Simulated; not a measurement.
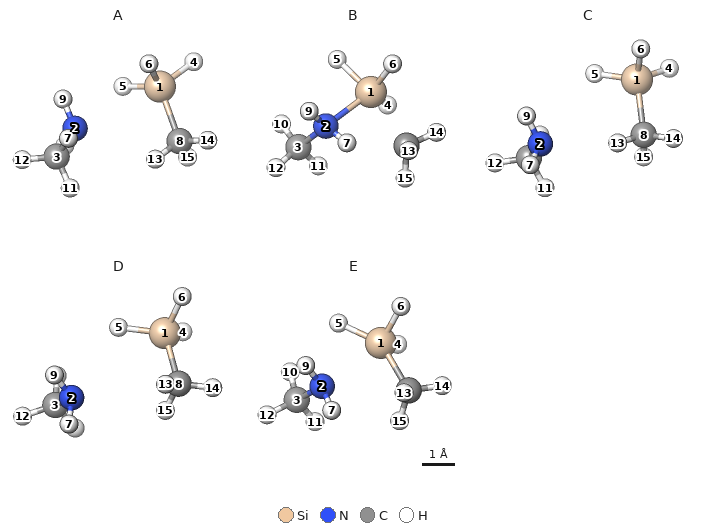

5 geometries from one relaxation of C2H11NSi (started from a transition state, displaced along its imaginary mode), in shuffled order. Style: ball-and-stick. Shown at a tilt.

Computed with RKS PBE0-D4/def2-TZVP. Set-up: force threshold 0.005 eV/Å; at most 200 steps.

### Put them in the order of the run, from the start to the converged end.

B, E, D, C, A. They are steps 0, 5, 11, 20, 35, at +50.0 kcal/mol, +16.9 kcal/mol, +1.54 kcal/mol, +0.61 kcal/mol relative to the last. After 34 accepted moves (35 points after the start) the energy has fallen by 50.0 kcal/mol. Largest force component: 6.1 eV/Å at the start, 0.0042 eV/Å at the end. The line search rejected the trial step at point 29 of the run, counted from 0. The atom that moves furthest after the best rigid fit is H4 (1.97 Å). By element the largest moves are H 1.97 Å, Si 0.79 Å, C 0.72 Å, N 0.66 Å. Near-neighbour distances that change, for instance: Si1–H7 2.059 → 3.978 Å, Si1–N2 1.926 → 3.246 Å, Si1–C8 2.232 → 1.868 Å, N2–H7 0.913 → 1.012 Å. Bonds break, among them: Si1–N2 (1.93 → 3.25 Å). Bond angles that change, for instance: H4–Si1–H6 125.4° → 107.0°, H5–Si1–H6 97.6° → 109.2°, H4–Si1–H5 97.3° → 106.5°.

Run time: the PBE0-D4/def2-TZVP run behind this (15 atoms in its input) took 45 s of wall time on 8 threads of Arm Neoverse V2. Launch command: `dft run in.yaml --threads 8 --pin off --events-out ev --progress --plain --max-ram 19148MiB`. The host was shared, and the program was a development build.
